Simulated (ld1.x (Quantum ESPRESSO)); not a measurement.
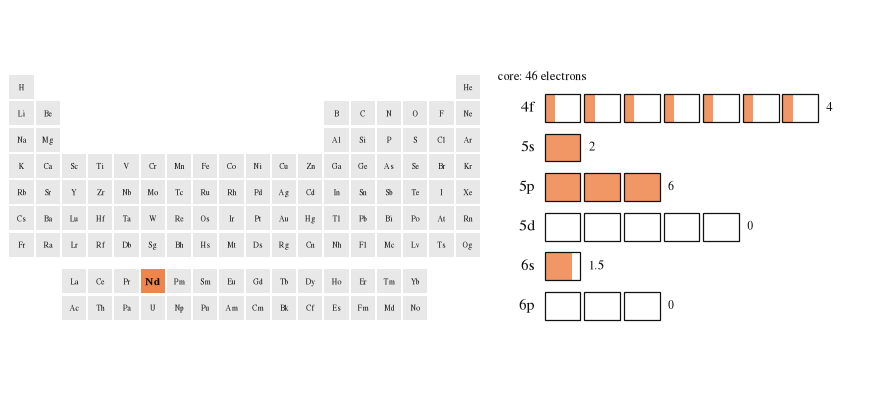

Left, the place of neodymium in the periodic table; right, the valence shells of the reference configuration: a box for each of the 2l + 1 orbitals, shaded by the share of the shell that is filled, with the electron count at the right.

# Pseudopotential generation: Nd (part 1 of 2)

Neodymium (Nd, Z = 60), core [Kr] 4d10, reference valence 4f4 5s2 5p6 5d0 6s1.5 6p0 (an ion of charge +0.5), valence charge 14. Computed at this level: ultrasoft potential, PBE, scalar-relativistic, made with ld1.x (Quantum ESPRESSO) 7.5.

## Input file
```
 &input
   title='Nd', zed=60., rel=1, dft='PBE', iswitch=3,
   config='[Xe] 4f4 5d0 6s1.5 6p0',
   nld=4, rlderiv=3.75, eminld=-5.0, emaxld=5.0, deld=0.02
 /
 &inputp
   pseudotype=3, tm=.true., lloc=-1, rcloc=1.70,
   nlcc=.true., new_core_ps=.true.,
   which_augfun='PSQ', rmatch_augfun_nc=.true.,
   file_pseudopw='Nd.UPF', file_wfcaegen='ae.wfc', file_wfcncgen='nc.wfc', file_beta='beta', file_chi='chi', file_wfcusgen='us.wfc'
 /
8
5S  1  0   2.00   0.00  2.15  2.30  0.0
6S  2  0   1.50   0.00  2.15  2.30  0.0
5P  2  1   6.00   0.00  2.85  3.45  0.0
6P  3  1   0.00   0.00  2.85  3.45  0.0
5D  3  2   0.00   0.00  1.85  2.30  0.0
5D  3  2   0.00   1.20  1.85  2.30  0.0
4F  4  3   4.00   0.00  1.45  1.70  0.0
4F  4  3   0.00   0.05  1.45  1.70  0.0
 &test
   configts(1)='4f4 5s2 5p6 5d0 6s1.5 6p0'
 /
```

## Input of the test run
```
 &input
   title='Nd', zed=60., rel=1, dft='PBE', iswitch=2,
   config='[Xe] 4f4 5d0 6s1.5 6p0'
 /
 &test
   file_pseudo='Nd.UPF', nconf=8,
   configts(1)='4f4 5s2 5p6 5d0 6s1.5 6p0',
   configts(2)='4f4 5s2 5p6 5d0 6s2 6p0',
   configts(3)='4f4 5s2 5p6 5d0 6s1 6p0',
   configts(4)='4f4 5s2 5p6 5d0 6s0 6p0',
   configts(5)='4f4 5s2 5p6 5d0 6s0 6p2',
   configts(6)='4f3 5s2 5p6 5d1 6s2 6p0',
   configts(7)='4f2 5s2 5p6 5d0 6s0 6p0',
   configts(8)='4f4 5s2 5p5 5d0 6s2 6p0'
 /
```

Hardware: 1 CPU thread, shared host.

Run as:
```bash
ld1.x < Nd.in > Nd.out
```

## Log
```
     Program LD1 v.7.5
     --------------------------- All-electron run ----------------------------

     Nd
     scalar relativistic calculation

     atomic number is 60.00
     dft =PBE   lsd =0 sic =0 latt =0  beta=0.20 tr2=1.0E-14
     Exchange-correlation= PBE
                           (   1   4   3   4   0   0   0)
     mesh =1257 r(mesh) = 100.04854 a.u. xmin = -7.00 dx = 0.01250
     1 Ry =  13.60569312 eV, c = 137.03599908

     n l     nl                  e(Ry)          e(Ha)          e(eV)
     1 0     1S 1( 2.00)     -3190.3260     -1595.1630    -43406.5959
     2 0     2S 1( 2.00)      -516.1844      -258.0922     -7023.0461
     2 1     2P 1( 6.00)      -461.4360      -230.7180     -6278.1563
     3 0     3S 1( 2.00)      -112.1483       -56.0741     -1525.8552
     3 1     3P 1( 6.00)       -94.8848       -47.4424     -1290.9740
     4 0     4S 1( 2.00)       -22.4666       -11.2333      -305.6743
     4 1     4P 1( 6.00)       -16.8138        -8.4069      -228.7639
     3 2     3D 1(10.00)       -70.9462       -35.4731      -965.2716
     5 0     5S 1( 2.00)        -3.1827        -1.5913       -43.3026
     5 1     5P 1( 6.00)        -1.8320        -0.9160       -24.9260
     4 2     4D 1(10.00)        -8.7811        -4.3905      -119.4728
     4 3     4F 1( 4.00)        -0.3349        -0.1674        -4.5563
     5 2     5D 1( 0.00)        -0.3303        -0.1652        -4.4945
     6 0     6S 1( 1.50)        -0.4245        -0.2123        -5.7761
     6 1     6P 1( 0.00)        -0.2320        -0.1160        -3.1561

     final scf error:  8.8E-15 reached in  29 iterations

     Etot =  -19247.806210 Ry,   -9623.903105 Ha, -261879.744587 eV

     Ekin =   20486.957562 Ry,   10243.478781 Ha,  278739.257608 eV
     Encl =  -46736.876146 Ry,  -23368.438073 Ha, -635887.594369 eV
     Eh   =    7446.241637 Ry,    3723.120819 Ha,  101311.278638 eV
     Exc  =    -444.129263 Ry,    -222.064632 Ha,   -6042.686464 eV

     normalization and overlap integrals

     s(1S/1S) =  1.000000  <r> =   0.0236  <r2> =    0.0008  r(max) =   0.0151
     s(2S/2S) =  1.000000  <r> =   0.1010  <r2> =    0.0120  r(max) =   0.0857
     s(2P/2P) =  1.000000  <r> =   0.0888  <r2> =    0.0096  r(max) =   0.0693
     s(3S/3S) =  1.000000  <r> =   0.2663  <r2> =    0.0810  r(max) =   0.2449
     s(3P/3P) =  1.000000  <r> =   0.2645  <r2> =    0.0811  r(max) =   0.2389
     s(4S/4S) =  1.000000  <r> =   0.6073  <r2> =    0.4161  r(max) =   0.5659
     s(4P/4P) =  1.000000  <r> =   0.6431  <r2> =    0.4703  r(max) =   0.5875
     s(3D/3D) =  1.000000  <r> =   0.2417  <r2> =    0.0688  r(max) =   0.1956
     s(5S/5S) =  1.000000  <r> =   1.4729  <r2> =    2.4406  r(max) =   1.3240
     s(5P/5P) =  1.000000  <r> =   1.7272  <r2> =    3.3904  r(max) =   1.5003
     s(4D/4D) =  1.000000  <r> =   0.7071  <r2> =    0.5803  r(max) =   0.6176
     s(4F/4F) =  1.000000  <r> =   1.1178  <r2> =    1.7689  r(max) =   0.6657
     s(5D/5D) =  1.000000  <r> =   3.0575  <r2> =   11.3374  r(max) =   2.2104
     s(6S/6S) =  1.000000  <r> =   4.2101  <r2> =   19.9814  r(max) =   3.6901
     s(6P/6P) =  1.000000  <r> =   5.5011  <r2> =   34.2040  r(max) =   4.7382

     ------------------------ End of All-electron run ------------------------

     --------------------- Generating US pseudopotential ---------------------

      Generating local potential from pseudized AE potential:
      Matching radius rcloc =   1.7000

      Local pseudo, rcloc= 1.700 Estimated cut-off energy=     8.53 Ry

      Computing core charge for nlcc:

       r > 0.99 : true rho core
      Core charge pseudized with two Bessel functions
      Integrated core pseudo-charge :  23.52
      Wfc-us  5S rcutus= 2.295  Estimated cut-off energy=    10.40 Ry
      Wfc-us  6S rcutus= 2.295  Estimated cut-off energy=    20.80 Ry
      Wfc-us  5P rcutus= 3.423  Estimated cut-off energy=     7.57 Ry
      Wfc-us  6P rcutus= 3.423  Estimated cut-off energy=    14.24 Ry
      Wfc-us  5D rcutus= 2.295  Estimated cut-off energy=    21.13 Ry
      Wfc-us  5D rcutus= 2.295  Estimated cut-off energy=    25.94 Ry
      Wfc-us  4F rcutus= 1.700  Estimated cut-off energy=    54.85 Ry
      Wfc-us  4F rcutus= 1.700  Estimated cut-off energy=    61.34 Ry

     Q pseudized with Bessel functions
     Expected ecutrho=     276.2864 due to l1=  3   l2=  3

     ------------------- End of pseudopotential generation -------------------

     --------------------------- All-electron run ----------------------------

     Nd
     scalar relativistic calculation

     atomic number is 60.00
     dft =PBE   lsd =0 sic =0 latt =0  beta=0.20 tr2=1.0E-14
     Exchange-correlation= PBE
                           (   1   4   3   4   0   0   0)
     mesh =1257 r(mesh) = 100.04854 a.u. xmin = -7.00 dx = 0.01250
     1 Ry =  13.60569312 eV, c = 137.03599908

     n l     nl                  e(Ry)          e(Ha)          e(eV)
     1 0     1S 1( 2.00)     -3190.3260     -1595.1630    -43406.5959
     2 0     2S 1( 2.00)      -516.1844      -258.0922     -7023.0461
     2 1     2P 1( 6.00)      -461.4360      -230.7180     -6278.1563
     3 0     3S 1( 2.00)      -112.1483       -56.0741     -1525.8552
     3 1     3P 1( 6.00)       -94.8848       -47.4424     -1290.9740
     4 0     4S 1( 2.00)       -22.4666       -11.2333      -305.6743
     4 1     4P 1( 6.00)       -16.8138        -8.4069      -228.7639
     3 2     3D 1(10.00)       -70.9462       -35.4731      -965.2716
     5 0     5S 1( 2.00)        -3.1827        -1.5913       -43.3026
     5 1     5P 1( 6.00)        -1.8320        -0.9160       -24.9260
     4 2     4D 1(10.00)        -8.7811        -4.3905      -119.4728
     4 3     4F 1( 4.00)        -0.3349        -0.1674        -4.5563
     5 2     5D 1( 0.00)        -0.3303        -0.1652        -4.4945
     6 0     6S 1( 1.50)        -0.4245        -0.2123        -5.7761
     6 1     6P 1( 0.00)        -0.2320        -0.1160        -3.1561

     final scf error:  8.8E-15 reached in  29 iterations

     Etot =  -19247.806210 Ry,   -9623.903105 Ha, -261879.744587 eV

     Ekin =   20486.957562 Ry,   10243.478781 Ha,  278739.257608 eV
     Encl =  -46736.876146 Ry,  -23368.438073 Ha, -635887.594369 eV
     Eh   =    7446.241637 Ry,    3723.120819 Ha,  101311.278638 eV
     Exc  =    -444.129263 Ry,    -222.064632 Ha,   -6042.686464 eV

     normalization and overlap integrals

     s(1S/1S) =  1.000000  <r> =   0.0236  <r2> =    0.0008  r(max) =   0.0151
     s(2S/2S) =  1.000000  <r> =   0.1010  <r2> =    0.0120  r(max) =   0.0857
     s(2P/2P) =  1.000000  <r> =   0.0888  <r2> =    0.0096  r(max) =   0.0693
     s(3S/3S) =  1.000000  <r> =   0.2663  <r2> =    0.0810  r(max) =   0.2449
     s(3P/3P) =  1.000000  <r> =   0.2645  <r2> =    0.0811  r(max) =   0.2389
     s(4S/4S) =  1.000000  <r> =   0.6073  <r2> =    0.4161  r(max) =   0.5659
     s(4P/4P) =  1.000000  <r> =   0.6431  <r2> =    0.4703  r(max) =   0.5875
     s(3D/3D) =  1.000000  <r> =   0.2417  <r2> =    0.0688  r(max) =   0.1956
     s(5S/5S) =  1.000000  <r> =   1.4729  <r2> =    2.4406  r(max) =   1.3240
     s(5P/5P) =  1.000000  <r> =   1.7272  <r2> =    3.3904  r(max) =   1.5003
     s(4D/4D) =  1.000000  <r> =   0.7071  <r2> =    0.5803  r(max) =   0.6176
     s(4F/4F) =  1.000000  <r> =   1.1178  <r2> =    1.7689  r(max) =   0.6657
     s(5D/5D) =  1.000000  <r> =   3.0575  <r2> =   11.3374  r(max) =   2.2104
     s(6S/6S) =  1.000000  <r> =   4.2101  <r2> =   19.9814  r(max) =   3.6901
     s(6P/6P) =  1.000000  <r> =   5.5011  <r2> =   34.2040  r(max) =   4.7382

     ------------------------ End of All-electron run ------------------------

     Computing logarithmic derivative in   3.76002
     Computing logarithmic derivative in   3.76002
     Computing the partial wave expansion
     R is outside the sphere for l=    0 j= 0.00
     R is outside the sphere for l=    0 j= 0.00
     R is outside the sphere for l=    1 j= 0.00
     R is outside the sphere for l=    1 j= 0.00
     R is outside the sphere for l=    2 j= 0.00
     R is outside the sphere for l=    2 j= 0.00
     R is outside the sphere for l=    3 j= 0.00
     R is outside the sphere for l=    3 j= 0.00

     ---------------------- Testing the pseudopotential ----------------------

     Nd
     scalar relativistic calculation

     atomic number is 60.00   valence charge is 14.00
     dft =PBE   lsd =0 sic =0 latt =0  beta=0.20 tr2=1.0E-14
     mesh =1257 r(mesh) = 100.04854 xmin = -7.00 dx = 0.01250

     n l     nl             e AE (Ry)        e PS (Ry)    De AE-PS (Ry)
     4 3     4F   1( 4.00)       -0.33488       -0.33481       -0.00007
     1 0     5S   1( 2.00)       -3.18268       -3.18265       -0.00004
     2 1     5P   1( 6.00)       -1.83202       -1.83199       -0.00003
     3 2     5D   1( 0.00)       -0.33034       -0.33033       -0.00001
     2 0     6S   1( 1.50)       -0.42454       -0.42453       -0.00001
     3 1     6P   1( 0.00)       -0.23197       -0.23198        0.00001

     eps = 3.0E-15  iter =  6

     Etot =  -19247.806210 Ry,   -9623.903105 Ha, -261879.744587 eV
     Etotps =  -192.379424 Ry,     -96.189712 Ha,   -2617.455400 eV

     Ekin =      24.434926 Ry,      12.217463 Ha,     332.454103 eV
     Encl =    -271.362886 Ry,    -135.681443 Ha,   -3692.080151 eV
     Ehrt =     101.815129 Ry,      50.907564 Ha,    1385.265399 eV
     Ecxc =     -96.222310 Ry,     -48.111155 Ha,   -1309.171218 eV
     (Ecc =     -73.653755 Ry,     -36.826877 Ha,   -1002.110381 eV)
     Epseu=      48.955717 Ry,      24.477859 Ha,     666.076466 eV

     ---------------------- End of pseudopotential test ----------------------
```

## Output of the test run (extracts)
```
     ---------------------- Testing the pseudopotential ----------------------

     Nd
     scalar relativistic calculation

     atomic number is 60.00   valence charge is 14.00
     dft =PBE   lsd =0 sic =0 latt =0  beta=0.20 tr2=1.0E-14
     mesh =1257 r(mesh) = 100.04854 xmin = -7.00 dx = 0.01250

     n l     nl             e AE (Ry)        e PS (Ry)    De AE-PS (Ry)
     4 3     4F   1( 4.00)       -0.33488       -0.33481       -0.00007
     1 0     5S   1( 2.00)       -3.18268       -3.18265       -0.00004
     2 1     5P   1( 6.00)       -1.83202       -1.83199       -0.00003
     3 2     5D   1( 0.00)       -0.33034       -0.33033       -0.00001
     2 0     6S   1( 1.50)       -0.42454       -0.42453       -0.00001
     3 1     6P   1( 0.00)       -0.23197       -0.23198        0.00001

     eps = 3.0E-15  iter =  6

     Etot =  -19247.806210 Ry,   -9623.903105 Ha, -261879.744587 eV
     Etotps =  -192.379424 Ry,     -96.189712 Ha,   -2617.455400 eV

     Ekin =      24.434926 Ry,      12.217463 Ha,     332.454103 eV
     Encl =    -271.362886 Ry,    -135.681443 Ha,   -3692.080151 eV
     Ehrt =     101.815129 Ry,      50.907564 Ha,    1385.265399 eV
     Ecxc =     -96.222310 Ry,     -48.111155 Ha,   -1309.171218 eV
     (Ecc =     -73.653755 Ry,     -36.826877 Ha,   -1002.110381 eV)
     Epseu=      48.955717 Ry,      24.477859 Ha,     666.076466 eV

     ---------------------- End of pseudopotential test ----------------------

     ---------------------- Testing the pseudopotential ----------------------

     Nd
     scalar relativistic calculation

     atomic number is 60.00   valence charge is 14.00
     dft =PBE   lsd =0 sic =0 latt =0  beta=0.20 tr2=1.0E-14
     mesh =1257 r(mesh) = 100.04854 xmin = -7.00 dx = 0.01250

     n l     nl             e AE (Ry)        e PS (Ry)    De AE-PS (Ry)
     4 3     4F   1( 4.00)       -0.12871       -0.12733       -0.00138
     1 0     5S   1( 2.00)       -2.97396       -2.97362       -0.00034
     2 1     5P   1( 6.00)       -1.62347       -1.62346       -0.00001
     3 2     5D   1( 0.00)       -0.14092       -0.14095        0.00003
     2 0     6S   1( 2.00)       -0.25737       -0.25742        0.00006
     3 1     6P   1( 0.00)       -0.09054       -0.09051       -0.00003

     eps = 6.7E-15  iter = 13

     Etot =  -19247.976098 Ry,   -9623.988049 Ha, -261882.056035 eV
     Etotps =  -192.549404 Ry,     -96.274702 Ha,   -2619.768096 eV
     dEtot_ae =      -0.169888 Ry
     dEtot_ps =      -0.169980 Ry,   Delta E=       0.000092 Ry

     Ekin =      24.596345 Ry,      12.298172 Ha,     334.650317 eV
     Encl =    -274.272955 Ry,    -137.136478 Ha,   -3731.673663 eV
     Ehrt =     104.647878 Ry,      52.323939 Ha,    1423.806910 eV
     Ecxc =     -96.352625 Ry,     -48.176312 Ha,   -1310.944246 eV
     (Ecc =     -73.653755 Ry,     -36.826877 Ha,   -1002.110381 eV)
     Epseu=      48.831954 Ry,      24.415977 Ha,     664.392586 eV

     ---------------------- End of pseudopotential test ----------------------
```

(Continued in part 2.) Outcome of the run: generated, but the overlap operator is not positive, so unusable.

Cost: the calculation behind this took 2.2 s of wall time on one thread (processor not recorded).
